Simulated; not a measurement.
# How atoms move in liquid CsCl

148 atoms of CsCl, liquid at about 980 K and 2.67 g/cm³, followed by molecular dynamics with forces from PBE+D3(BJ). The left panel shows the mean square of the distance that atoms have moved after a given time, the right one g(r), the number of pairs at each distance against that of a uniform spread, up to 8.0 Å.

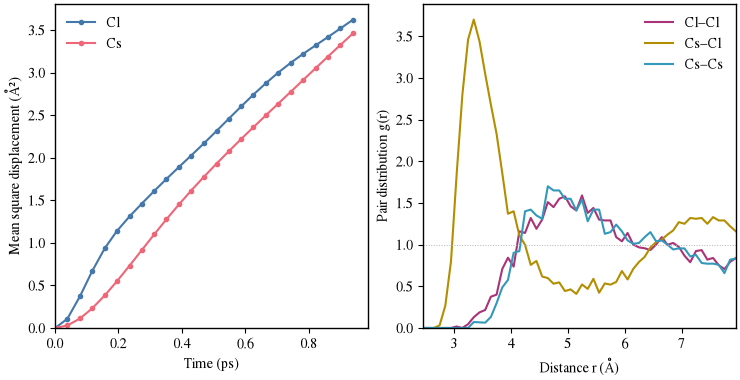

Cl reaches 3.6 Å² after 0.9 ps and Cs 3.5 Å². The slope of the second half, divided by six, gives diffusion coefficients of about 6 × 10⁻⁵ cm²/s for Cs and 5 × 10⁻⁵ cm²/s for Cl; a run this short in a cell this small gives such values only roughly. The nearest neighbours are Cs–Cl pairs, with a peak at about 3.4 Å.

Unless a measurement is named, the values are calculated.

Cost of the run (dynamics of 940 steps, PBE+D3(BJ), CsCl, 148 atoms, k-mesh 1×1×1, cutoff 420 eV): 16 min of wall time on 1 × NVIDIA GB200 with 32 threads of Arm Neoverse V2, shared host.
